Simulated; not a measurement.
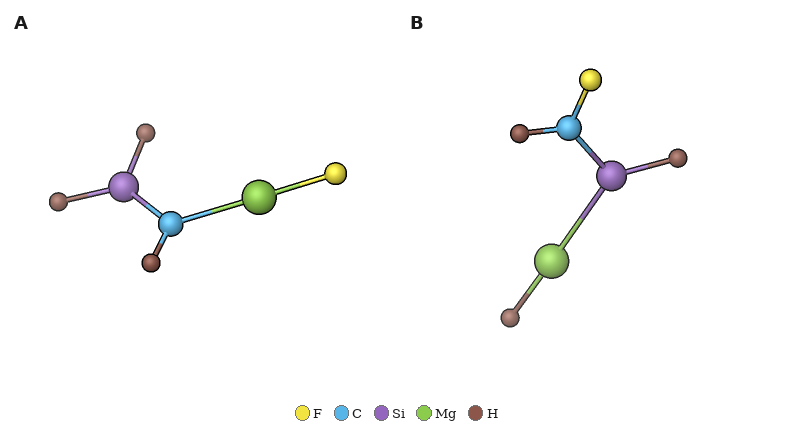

2 stationary structures of one formula. Geometries: PBE0-D4/def2-TZVP. Electronic energies: PBE-D4/def2-TZVPP, without zero-point energy. No frequency run is at hand to confirm each as a minimum. Each is one conformer, not always the lowest.

### Rank them by energy, lowest first.

A is lowest (Cs); B lies 229.5 kJ/mol above it (Cs).

Timing: of two timed runs behind this (PBE-D4/def2-TZVPP), the shorter took 2.6 s of wall time and the longer 2.7 s, on 2 threads of Intel Xeon Platinum 8259CL. Shared hosts; development build.
